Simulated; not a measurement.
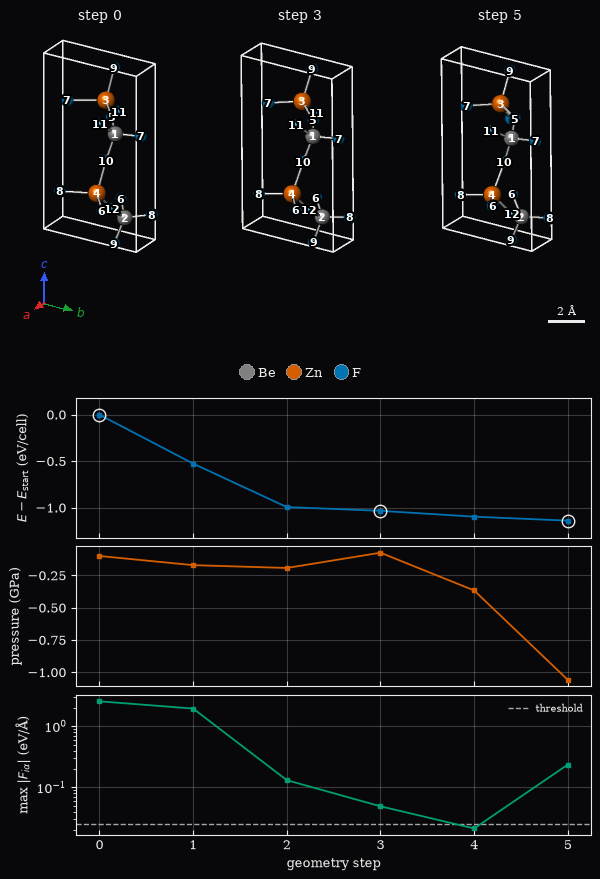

Frames of a relaxation of solid BeZnF$_{4}$ (a generated structure, set up in P1) (coarse preliminary run), marked on the history of the run. A ball-and-stick model of the cell of the calculation, reduced to other axes, seen slightly off an axis. Lengths and directions refer to the drawn axes.

All numbers below come from DFT PBE, scalar-relativistic, plane waves, PAW. Settings: plane-wave cutoff 420 eV; k-point mesh 4 × 4 × 4; occupations gaussian; smearing width 0.1 eV; no spin polarisation; cell and atoms relaxed; force threshold 0.025 eV/Å; at most 60 steps.

What happens along the run?

The run was cut off at its time limit before the relaxation converged, so the last structure is only a point on the way. After 5 geometry steps the energy has fallen by 1.139 eV per cell of the calculation. Largest force component: 2.5 eV/Å at the start, 0.24 eV/Å at the end. Pressure: −0.10 GPa at the start and −1.06 GPa at the end. F6 moves most relative to the cell: 0.56 Å along [1 −2 1]. By element the largest moves are F 0.56 Å, Zn 0.15 Å, Be 0.11 Å. Cell: a 5.650 → 5.465 Å (−3.3 %), b 5.678 → 5.510 Å (−3.0 %), c 9.954 → 9.590 Å (−3.7 %), α 105.8° → 106.6°, β 90.1° → 89.8°, γ 118.0° → 119.9°. Volume −11.8 %. Among the contacts that change: Zn3–F7 2.208 → 1.927 Å, Zn4–F8 2.135 → 1.925 Å, Be1–F5 1.729 → 1.584 Å, Be1–F11 1.442 → 1.583 Å. Bond angles that change, for instance: Be2–F6–Zn4 172.7° → 139.3°, Be1–F5–Zn3 176.8° → 144.7°, Be2–F12–Zn4 171.8° → 141.9°. The space group stays P1 (No. 1). From step 0 to 3: F atoms move most (0.26 Å), volume −5.2 %, energy −1.033 eV per cell of the calculation. From step 3 to 5: F12 moves most (0.36 Å), volume −7.0 %, energy −0.106 eV per cell of the calculation.

```csv
step,"E − E(0), meV/atom","largest force component, eV/Å","pressure, GPa","volume, Å³/atom"
0,0.00,2.5497,-0.10,22.357
1,-43.80,1.9421,-0.17,21.966
2,-82.74,0.1314,-0.19,21.559
3,-86.10,0.0492,-0.07,21.202
4,-91.33,0.0214,-0.37,20.630
5,-94.90,0.2362,-1.06,19.719
```

The PBE cell relaxation behind this (12 atoms in its input) was stopped at its time limit after 5.2 min of wall time on one thread of Arm Neoverse V2, with a peak memory of 0.68 GiB. Command: `dft run input.yaml --threads 1 --pin off --max-ram 2048MiB --backend cpu --events-out ev --progress --plain --runs-dir out`. The host was shared, and the program was a development build.
